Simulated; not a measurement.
**LaNi$_{2}$Si$_{2}$: single-point calculation**

LaNi$_{2}$Si$_{2}$ (5 atoms in the cell), computed with DFT PBE, scalar-relativistic, plane waves, PAW, spin-polarised.

The structure was built on a prototype by a generator; it need not be a known phase. Figures and captions count atoms from 1; the log counts them from 0 in places.

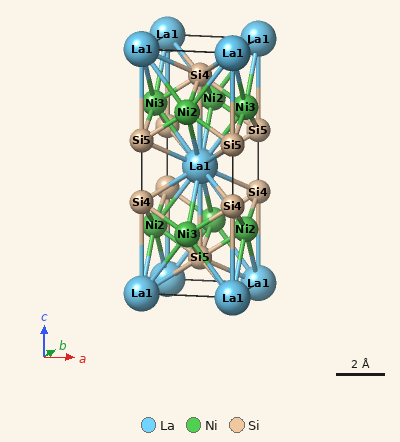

Figure 1. The structure (ball-and-stick view of the cell 2 times as large as that of the calculation, set on its symmetry axes, seen slightly off an axis; atoms are numbered from 1 in the order of the input). An atom can appear more than once, as a periodic image.

Input
```yaml
crystal:
  lattice:
    - [-1.98916465, 1.98916465, 5.20924801]
    - [1.98916465, -1.98916465, 5.20924801]
    - [1.98916465, 1.98916465, -5.20924801]
  atoms:
    - { symbol: La, position: [0.0, 0.0, 0.0] }
    - { symbol: Ni, position: [0.75, 0.25, 0.5], spin: 0.8 }
    - { symbol: Ni, position: [0.25, 0.75, 0.5], spin: 0.8 }
    - { symbol: Si, position: [0.374, 0.374, 0.0] }
    - { symbol: Si, position: [0.626, 0.626, 0.0] }
basis:
  ecutwfc: 420
kpoints:
  mp_grid: { grid: [6, 6, 6] }
hamiltonian:
  xc: pbe
scf:
  occupations: { method: gaussian, width: 0.1 }
  lower_state_search: "off"
output:
  forces: true
  stress: true
  eigenvalues: true
  populations: true
magnetization:
  spin_polarized: true
```

Machine: 8 threads of Arm Neoverse V2, 24 GiB of memory available, shared host.

Launched with:
```bash
dft run input.yaml --threads 8 --pin off --max-ram 14336MiB --backend cpu --events-out ev --progress --plain --runs-dir out
```

Log
```
basis.fft_grid_basis auto: the FFT boxes are laid along the combinations [[1, 0, 1], [0, 1, 1], [0, 0, 1]] of the cell's own vectors, 3.978, 3.978 and 5.920 Å long. The dense box has 27×27×40 points. Along the cell's own vectors, as sized, it would have 40×40×40, 2.19 times as many. Of the 16 symmetry operations that the crystal satisfies within crystal.symmetry.tolerance (time reversal apart; of a slab, those that keep its plane) the dense box along the cell's own vectors carries 16, and the one as laid loses 12 of those. basis.fft_grid_basis: typed keeps the cell's own vectors: state it where this run's energies or levels are differenced outside the engine with another run's, or held beside a run that keeps those vectors.
La: projections on atomic orbitals take those of the free atom [Kr 4d10] 4f0 5s2 5p6 5d1 6s2, of charge +0.00 (hamiltonian.pseudopotentials.projection_atoms); the dataset's partial waves leave at most 1.9e-5 of an orbital's norm unspanned inside its sphere
Engine: dft, aarch64-unknown-linux-gnu
Pseudopotentials: kind: paw
Pseudopotential: La, paw, valence charge 11, recommended cutoff 420 eV (normal), La.paw
Pseudopotential: Ni, paw, valence charge 18, recommended cutoff 420 eV (normal), Ni.paw
Pseudopotential: Si, paw, valence charge 4, recommended cutoff 420 eV (normal), Si.paw
Functional definition: PBE
  parameter kappa = 0.804
  parameter beta = 0.06672455060314922
  exchange = pbe_x(kappa = kappa, mu = beta*pi^2/3)
  correlation = pbe_c(beta = beta)
Crystal: 5 atoms, lattice volume = 82.447 Å³
Basis set: ecut = 420 eV, 1613 PW (Γ), FFT grids on a1+a3, a2+a3, a3, exchange–correlation on 54×54×80 points (8 copies of the dense FFT grid, shifted against one another)
Bands: 34, of which v1, the nominal top of the filled ones, is band 28 counted from 1 (27 counted from 0)
Symmetry: 16 space group operations
Space group: I4/mmm (ITA 139), of the structure as read, at distance tolerance 4.4e-5 Å
Magnetic group: BNS 139.531 (UNI 1191), of the structure as read, at distance tolerance 4.4e-5 Å
k-points: 30 of 216
Non-local potential: La, projectors of the file, l = 0: 3, l = 1: 2, l = 2: 2, l = 3: 3
Non-local potential: Ni, projectors of the file, l = 0: 3, l = 1: 2, l = 2: 3, l = 3: 1
Non-local potential: Si, projectors of the file, l = 0: 2, l = 1: 2, l = 2: 2
PAW form: soft (Blöchl's): semilocal exchange-correlation on the pseudo side does not see the compensation charge
PAW one-centre angular grid: La, 590 points (default); XC on 64 Gauss nodes
PAW one-centre angular grid: Ni, 590 points (default); XC on 64 Gauss nodes
PAW one-centre angular grid: Si, 110 points (default); XC on 64 Gauss nodes
Initial density: superposition of atomic densities (chi_scale 0.1, normalization cell, long waves kept (reshape's long-wave potential 0.00 eV rms))
Starting moments: Σ|m| = 1.6 μB on 2 of 5 sites
Initial wavefunctions: pseudopotential atomic-orbital guess
Functional: x = pbe(κ = 0.804, μ = 0.2195149727645171), c = pbe(β = 0.06672455060314922)
SCF iter   1: F=—  HF=-19205.937468 eV  |F-HF|=—  |Δ(HF+E_count)|=         —  Δρ=8.16e-2 (↑8.16e-2 ↓6.21e-2)  dr2=1.55e1  dr2_m=1.38e-1  M=1.047 μB ∫|m|=1.259 μB  β_m=0.30  ethr=3.10e-3  ⟨swp⟩=5.8  Hψ=7781  notcnv=0
preconditioner: auto → Kerker (q_TF=auto, 2.550 Å⁻¹)  [metal: Δε(μ)=0.015 eV  Ē_g=6.664 eV  σ=0.100 eV  W_gap=0.08  n_scr=32 (ndim 8)  ℏωp=24.9 eV  f_vac=0.000  D(μ)=4.14/eV (n_scr^D=32)]
spin=Collinear: Kerker preconditioning applied to the charge; magnetization (m = ρ↑ − ρ↓) channel mixes plain (no charge-response kernel on spin).
SCF iter   2: F=—  HF=-19205.538020 eV  |F-HF|=—  |Δ(HF+E_count)|=   3.99e-1  Δρ=9.58e-2 (↑2.97e-2 ↓9.58e-2)  dr2=8.33e0  dr2_m=9.20e-1  M=0.491 μB ∫|m|=0.550 μB  β_m=0.30  ethr=3.10e-3  ⟨swp⟩=3.6  Hψ=5129  notcnv=0  defer=84
SCF iter   3: F=—  HF=-19204.784677 eV  |F-HF|=—  |Δ(HF+E_count)|=   7.53e-1  Δρ=1.90e-2 (↑1.50e-2 ↓1.90e-2)  dr2=3.44e-1  dr2_m=1.60e-1  M=0.730 μB ∫|m|=0.813 μB  β_m=0.30  ethr=3.10e-3  ⟨swp⟩=2.8  Hψ=3649  notcnv=0  defer=92
SCF iter   4: F=—  HF=-19204.829107 eV  |F-HF|=—  |Δ(HF+E_count)|=   4.44e-2  Δρ=1.89e-2 (↑1.23e-2 ↓1.89e-2)  dr2=6.92e-2  dr2_m=1.78e-1  M=0.614 μB ∫|m|=0.686 μB  β_m=0.30  ethr=6.26e-4  ⟨swp⟩=2.5  Hψ=3621  notcnv=0  defer=87
SCF iter   5: F=—  HF=-19204.824731 eV  |F-HF|=—  |Δ(HF+E_count)|=   4.38e-3  Δρ=1.82e-2 (↑8.79e-3 ↓1.82e-2)  dr2=9.55e-2  dr2_m=1.33e-1  M=0.555 μB ∫|m|=0.622 μB  β_m=0.30  ethr=1.26e-4  ⟨swp⟩=2.2  Hψ=2838  notcnv=0  defer=86
SCF iter   6: F=—  HF=-19204.828285 eV  |F-HF|=—  |Δ(HF+E_count)|=   3.55e-3  Δρ=1.38e-2 (↑1.38e-2 ↓2.77e-3)  dr2=1.26e-1  dr2_m=4.23e-2  M=0.614 μB ∫|m|=0.676 μB  β_m=0.30  ethr=1.26e-4  ⟨swp⟩=2.1  Hψ=3105  notcnv=0  defer=86
SCF iter   7: F=—  HF=-19204.824296 eV  |F-HF|=—  |Δ(HF+E_count)|=   3.99e-3  Δρ=9.99e-3 (↑9.99e-3 ↓4.89e-3)  dr2=1.98e-2  dr2_m=4.13e-2  M=0.563 μB ∫|m|=0.621 μB  β_m=0.30  ethr=1.26e-4  ⟨swp⟩=1.3  Hψ=2586  notcnv=0  defer=81
SCF iter   8: F=—  HF=-19204.827129 eV  |F-HF|=—  |Δ(HF+E_count)|=   2.83e-3  Δρ=7.54e-3 (↑7.54e-3 ↓5.70e-3)  dr2=2.96e-3  dr2_m=3.30e-2  M=0.531 μB ∫|m|=0.584 μB  β_m=0.30  ethr=3.59e-5  ⟨swp⟩=2.0  Hψ=2811  notcnv=0  defer=81
Mixer restart at iter 8: flushing history
spin-set hold released at iteration 8 (site moments contracting): the magnetisation degrees of freedom join the quasi-Newton model from the next iteration; the mixer history was flushed
SCF iter   9: F=—  HF=-19204.829050 eV  |F-HF|=—  |Δ(HF+E_count)|=   1.92e-3  Δρ=6.78e-3 (↑5.42e-3 ↓6.78e-3)  dr2=1.15e-3  dr2_m=2.81e-2  M=0.498 μB ∫|m|=0.547 μB  β_m=0.65  ethr=5.39e-6  ⟨swp⟩=1.8  Hψ=2510  notcnv=0  defer=82
SCF iter  10: F=—  HF=-19204.833262 eV  |F-HF|=—  |Δ(HF+E_count)|=   4.21e-3  Δρ=5.84e-3 (↑5.84e-3 ↓1.60e-3)  dr2=1.11e-2  dr2_m=1.03e-2  M=0.465 μB ∫|m|=0.506 μB  β_m=0.46  ethr=2.09e-6  ⟨swp⟩=2.0  Hψ=3758  notcnv=0  defer=81
SCF iter  11: F=—  HF=-19204.835491 eV  |F-HF|=—  |Δ(HF+E_count)|=   2.23e-3  Δρ=4.21e-3 (↑1.05e-3 ↓4.21e-3)  dr2=7.32e-3  dr2_m=5.13e-3  M=0.375 μB ∫|m|=0.403 μB  β_m=0.68  ethr=2.09e-6  ⟨swp⟩=2.1  Hψ=3694  notcnv=0  defer=81
SCF iter  12: F=—  HF=-19204.836472 eV  |F-HF|=—  |Δ(HF+E_count)|=   9.81e-4  Δρ=1.32e-3 (↑1.32e-3 ↓7.81e-4)  dr2=2.11e-4  dr2_m=8.26e-4  M=0.298 μB ∫|m|=0.315 μB  β_m=0.84  ethr=2.09e-6  ⟨swp⟩=2.0  Hψ=3205  notcnv=0  defer=81
SCF iter  13: F=—  HF=-19204.837273 eV  |F-HF|=—  |Δ(HF+E_count)|=   8.02e-4  Δρ=1.22e-3 (↑1.22e-3 ↓3.03e-4)  dr2=1.37e-3  dr2_m=2.18e-4  M=0.224 μB ∫|m|=0.234 μB  β_m=0.68  ethr=3.83e-7  ⟨swp⟩=2.1  Hψ=3503  notcnv=0  defer=81
SCF iter  14: F=—  HF=-19204.837652 eV  |F-HF|=—  |Δ(HF+E_count)|=   3.79e-4  Δρ=2.81e-4 (↑2.44e-4 ↓2.81e-4)  dr2=9.27e-6  dr2_m=4.79e-5  M=0.123 μB ∫|m|=0.129 μB  β_m=0.96  ethr=3.83e-7  ⟨swp⟩=2.4  Hψ=3495  notcnv=0  defer=81
SCF iter  15: F=—  HF=-19204.837804 eV  |F-HF|=—  |Δ(HF+E_count)|=   1.52e-4  Δρ=2.17e-4 (↑2.17e-4 ↓4.41e-5)  dr2=3.66e-5  dr2_m=1.04e-5  M=0.053 μB ∫|m|=0.055 μB  β_m=0.96  ethr=1.69e-8  ⟨swp⟩=3.1  Hψ=4981  notcnv=0  defer=84
SCF iter  16: F=—  HF=-19204.837836 eV  |F-HF|=—  |Δ(HF+E_count)|=   3.10e-5  Δρ=1.17e-4 (↑1.17e-4 ↓7.46e-5)  dr2=2.69e-5  dr2_m=4.22e-7  M=0.010 μB ∫|m|=0.011 μB  β_m=0.89  ethr=1.69e-8  ⟨swp⟩=2.8  Hψ=3837  notcnv=0  defer=84
SCF iter  17: F=—  HF=-19204.837834 eV  |F-HF|=—  |Δ(HF+E_count)|=   1.46e-6  Δρ=5.06e-5 (↑1.80e-5 ↓5.06e-5)  dr2=2.85e-6  dr2_m=2.82e-7  M=-0.008 μB ∫|m|=0.008 μB  β_m=0.94  ethr=1.69e-8  ⟨swp⟩=2.3  Hψ=3583  notcnv=0  defer=84
SCF iter  18: F=—  HF=-19204.837834 eV  |F-HF|=—  |Δ(HF+E_count)|=   4.39e-7  Δρ=1.67e-5 (↑1.67e-5 ↓4.95e-6)  dr2=1.35e-7  dr2_m=7.26e-8  M=-0.004 μB ∫|m|=0.004 μB  β_m=0.97  ethr=5.19e-9  ⟨swp⟩=2.1  Hψ=2910  notcnv=0  defer=84
iter 19 did not close the SCF: its close was put off for a magnetic moment that had not settled (scf_convergence_deferred on its scf_iter line)
SCF iter  19: F=-19204.837835 eV  HF=-19204.837835 eV  |F-HF|=1.38e-9  |Δ(HF+E_count)|=   1.48e-7  Δρ=1.73e-6 (↑1.73e-6 ↓1.66e-6)  dr2=2.12e-9  dr2_m=4.29e-10  M=-0.000 μB ∫|m|=0.000 μB  β_m=0.98  ethr=1.82e-10  ⟨swp⟩=11.5  Hψ=9910  notcnv=0
SCF iter  20: F=-19204.837835 eV  HF=-19204.837835 eV  |F-HF|=1.27e-10  |Δ(HF+E_count)|=  5.46e-11  Δρ=5.40e-7 (↑4.26e-7 ↓5.40e-7)  dr2=2.71e-10  dr2_m=1.09e-11  M=-0.000 μB ∫|m|=0.000 μB  ethr=3.85e-12  ⟨swp⟩=2.0  Hψ=6015  notcnv=0
WARN: the starting moments were not kept: the SCF closed with an absolute magnetisation of 2.9e-5 μB, where they sum to 1.6 μB in size (2 sites). That is at most 0.1 of that sum. Measured as dr2_m measures the in/out step, that magnetisation stands 8.8e-10 eV from none, at or under the dr2_threshold of 1.0e-7 eV: it is no larger than a step whose dr2_m would equal this threshold. The system may hold no moment; this SCF shows only that its start led to no more than that. To try another start: raise the starting moments (crystal.atoms[].spin, magnetization.per_species, magnetization.initial_magnetization, or on a non-collinear deck that types none of these the spinor_matrix: blocks that start its atoms; where the total moment is fixed, keep their sum and leave initial_magnetization as it is; typed ones take the place of any that the run laid by itself, positive ones on a crystal's lanthanoids without a Hubbard term where scf.initial_density.shell_occupations: [] is typed) or, if the notice of its spin-set hold's release reads "site moments contracting" or "site moments show no strong build", lengthen the hold (scf.mixing.spin_hold: { on: { confirm: 4 } }). Each may lead to a state that holds a moment. A second SCF, from the converged charge density, with the starting moments and any scf.initial_density.shell_occupations laid on it anew, would have followed, and was not run: the deck does not ask for one (magnetization.retry_lost_moments is false, the default). To let it run, set magnetization.retry_lost_moments: true and run the deck again, where that key's refused combinations let it; where memory then withholds it, that run's warning says so.
SCF 1 converged in 20 iterations: F = -19204.837835 eV  dr2 = 2.71e-10
  greatest PAW one-centre occupation: 1.000 electrons in one spin orbital (limit 2), on the Ni atom at site 2 (counted from 0), in its partial waves of l = 1
```

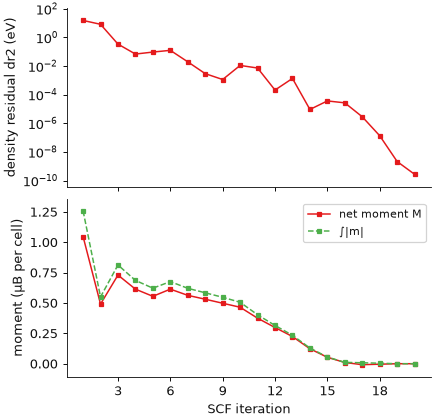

Figure 2. Convergence of the self-consistent field: density residual dr2 and magnetic moment against the SCF iteration. The residual falls unevenly and jumps up by a factor of two or more 3 times on the way down. The net moment goes from 1.0 to 0.0 μB per cell, and ∫|m| falls to zero.

```
SCF converged after 20 iterations
Magnetization: -0.0000 μB (27.5000 up, 27.5000 down)
Absolute magnetization: 0.0000 μB (∫|ρ↑−ρ↓|, with the PAW one-centre terms)
Spin contamination: 0.0000 ħ² per cell (⟨S²⟩ above its minimum at these occupations)
Per-site moments (μB) at R_I (Å): [(-5.433975748604787e-7, 1.2805327114998366), (-1.25280675403493e-5, 0.9783961610860309), (-1.2528067540418729e-5, 0.9783961610860309), (-7.120998012327413e-7, 0.9783961610860309), (-7.120998012142844e-7, 0.9783961610860311)]
Free energy (F): -19204.837835 eV
Harris-Foulkes:  -19204.837835 eV  (|F-HF|=1.27e-10)
Internal energy: -19204.812048 eV  (E = F + TS)
E sigma→0 (E₀):  -19204.824941 eV
Entropy (-TS):   -0.025787 eV (-5.157 meV/atom)
Fermi energy:    13.010035 eV
--- Per-component energies (eV) ---
  E_band       = -706.729106
  E_kinetic    = 843.527444
  E_local      = -10374.167683  (includes V_loc(G=0)·N_el)
  E_nonlocal   = 1417.521088
  E_hartree    = 4496.632450
  E_xc         = -422.329827
  E_vxc        = -463.801015  (∫ρ·V_xc dr)
  E_paw        = -9703.187451  (= ΣΔE_a)
  E_vpaw       = -1123.075022  (= ΣTr[D̂ρ^β])
  E_aug_tail   = 0.001065  (compensation charges beyond the density's cutoff)
  E_ewald      = -5462.809134
  E_smearing   = -0.025787  (= −TS)
  E_closure    = 0.000000  (closes the sum)
  Σ components = -19204.837835   (vs F -19204.837835, Δ=0.00e0)
--- Forces (eV/Å), atoms counted from 1 ---
  atom   1  La     0.00000000     0.00000000     0.00000000
  atom   2  Ni     0.00000000     0.00000000     0.00000000
  atom   3  Ni    -0.00000000     0.00000000    -0.00000000
  atom   4  Si     0.00000000    -0.00000000    -0.67712885
  atom   5  Si    -0.00000000    -0.00000000     0.67712885
  max |Σ_I F_I| component: 4.44e-16 eV/Å
--- Stress (GPa, compression-positive) ---
        1.969728       0.000000       0.000000
        0.000000       1.969728      -0.000000
        0.000000      -0.000000      -5.997353
  P = ⅓ Tr σ = -0.6860 GPa (-6.860 kbar)
--- Band table (eV; the first three rows and the last of 60) ---
  k-point 0 ↑: bands = ["-90.1318", "-90.1279", "-50.5570", "-50.5519", "-50.5275", "-50.5275", "-50.5010", "-50.5010", "-18.7780", "-2.6972", "-2.4385", "-2.4385", "2.8780", "6.6135", "7.6505", "10.1025", "10.1025", "10.3271", "10.7952", "11.0200", "11.0200", "11.2877", "11.4214", "11.8578", "12.0525", "12.0525", "12.3778", "12.4278", "14.4859", "14.4859", "15.2378", "15.8956", "15.9800", "16.0797"]
  k-point 1 ↑: bands = ["-90.1313", "-90.1284", "-50.5563", "-50.5525", "-50.5282", "-50.5203", "-50.5083", "-50.5004", "-18.7577", "-2.6488", "-2.6473", "-2.5664", "3.5054", "6.4234", "8.1058", "9.5705", "9.9134", "10.2589", "10.5094", "10.6010", "11.3208", "11.3651", "11.3930", "11.6127", "11.6786", "12.2009", "12.5471", "12.6903", "13.1446", "15.0903", "15.8069", "15.8472", "15.9859", "15.9957"]
  k-point 2 ↑: bands = ["-90.1303", "-90.1293", "-50.5551", "-50.5538", "-50.5296", "-50.5230", "-50.5059", "-50.4992", "-18.7178", "-2.8914", "-2.8098", "-2.5623", "4.4026", "6.3265", "8.0322", "8.5475", "9.9208", "10.6682", "10.6733", "10.6821", "11.0240", "11.0267", "11.3721", "11.4586", "11.5739", "11.7151", "12.6315", "12.7306", "13.1374", "15.3137", "15.4989", "15.7575", "15.8345", "16.0174"]
  k-point 29 ↓: bands = ["-90.1318", "-90.1279", "-50.5570", "-50.5519", "-50.5275", "-50.5275", "-50.5010", "-50.5010", "-18.7765", "-2.8131", "-2.4388", "-2.4388", "4.2163", "4.3967", "9.1046", "9.8886", "9.8886", "10.3437", "10.4189", "10.6443", "10.9531", "10.9531", "11.8811", "12.3777", "12.6088", "12.6088", "12.6559", "13.3876", "14.8747", "15.2657", "15.5323", "15.5323", "15.5906", "15.5906"]
--- Löwdin populations: 5 sites ---
  site symbol       q [e]    m [muB]
     0     La     11.0445    -0.0000
     1     Ni     17.4534    -0.0000
     2     Ni     17.4534    -0.0000
     3     Si      4.2957    -0.0000
     4     Si      4.2957    -0.0000
  spilling = 0.008315 (of n_electrons = 55.000000)
```

File populations.tsv
```
# site	symbol	l	j	q_up	q_dn
# orbitals = lowdin
# n_electrons = 55.000000
# spilling = 0.008315
# projection_atom_La: [Kr 4d10] 4f0 5s2 5p6 5d1 6s2
0	La	0_5S	-	0.964640	0.964640
0	La	0_6S	-	0.236398	0.236398
0	La	1_5P	-	2.977846	2.977847
0	La	2_5D	-	1.241175	1.241176
0	La	3_4F	-	0.102171	0.102171
1	Ni	0_3S	-	0.994447	0.994447
1	Ni	0_4S	-	0.288117	0.288118
1	Ni	1_3P	-	2.997235	2.997235
1	Ni	2_3D	-	4.446898	4.446909
2	Ni	0_3S	-	0.994447	0.994447
2	Ni	0_4S	-	0.288117	0.288118
2	Ni	1_3P	-	2.997235	2.997235
2	Ni	2_3D	-	4.446898	4.446909
3	Si	0_3S	-	0.660220	0.660220
3	Si	1_3P	-	1.487631	1.487633
4	Si	0_3S	-	0.660220	0.660220
4	Si	1_3P	-	1.487631	1.487633
```

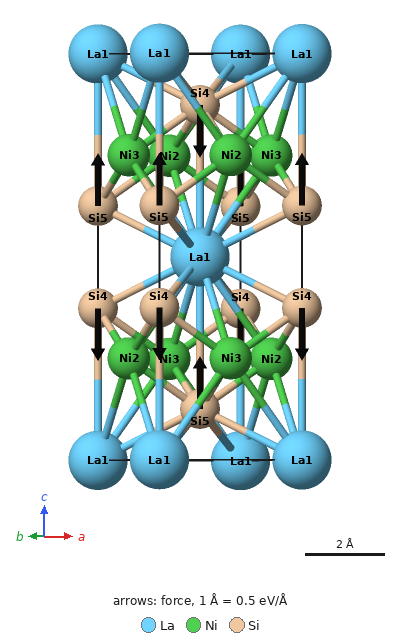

Figure 3. Forces on the atoms as black arrows (ball-and-stick view of the cell 2 times as large as that of the calculation, set on its symmetry axes, seen at an oblique angle; atoms are numbered from 1 in the order of the input). The largest act on Si4, Si5 (0.68 eV/Å). The geometry is not a stationary point of this energy.

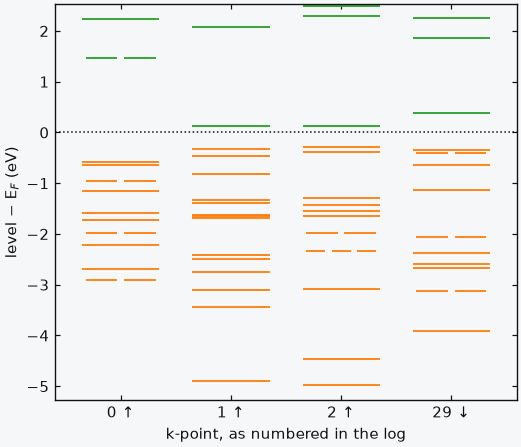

Figure 4. Kohn–Sham levels near the Fermi level (dotted) at the few k-points that the log prints; levels within 0.02 eV of each other stand side by side. The system is metallic on the full mesh.

Summary

```tsv
quantity	value
outcome	converged
space group (tolerance 0.01 Å)	I4/mmm (139)
electrons treated	55
free energy	−19204.8378 eV
Fermi energy	13.010 eV
gap on the k-point mesh	none (metallic)
net moment of the cell	0.00 μB
integrated absolute moment	0.00 μB
pressure	−0.69 GPa
largest force (length of the vector)	0.677 eV/Å
wall time	3.6 s (CPU time 23 s)
peak memory	0.6 GiB
```

Remarks

The electronic state found may not be the lowest one. Warnings of the run: some starting moments were not kept.
